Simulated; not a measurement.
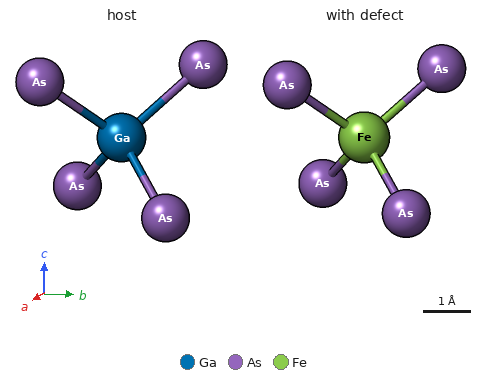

Left: perfect GaAs. Right: the same region with one point defect, after relaxing the atoms in a supercell of 128 sites. The picture is a ball-and-stick view of the atoms within 3.3 Å of one point, seen slightly off an axis.

Level of theory: DFT, PBEsol, PAW, plane waves. Settings: plane-wave cutoff 420 eV; k-point mesh 1 × 1 × 1; mesh shifted by (0.25, 0.25, 0.25); collinear spin. Fermi-Dirac smearing of 0.01 eV. A uniform background neutralises the charged cell. The axes drawn are those of the host's conventional cell.

Which defect is it?

Answer. A gallium atom is replaced by iron.

The charge state of the cell is −2.

What does the relaxation do around it?

Answer. In the host the Ga atom has 4 As at 2.45 Å; the Fe atom ends with 4 As at 2.32 Å. Of the host's atoms, an arsenic atom moves furthest from its site, by 0.14 Å. The cell's net moment is 3.00 μB.

Limits of the set-up: the cell is charged, on a uniform background, and energies carry no finite-size correction.

The PBEsol relaxation behind this (128 atoms in its input) took 22 s of wall time on one NVIDIA GB200 GPU, with 8 threads of Arm Neoverse V2. The machine was shared, and the program was a development build.
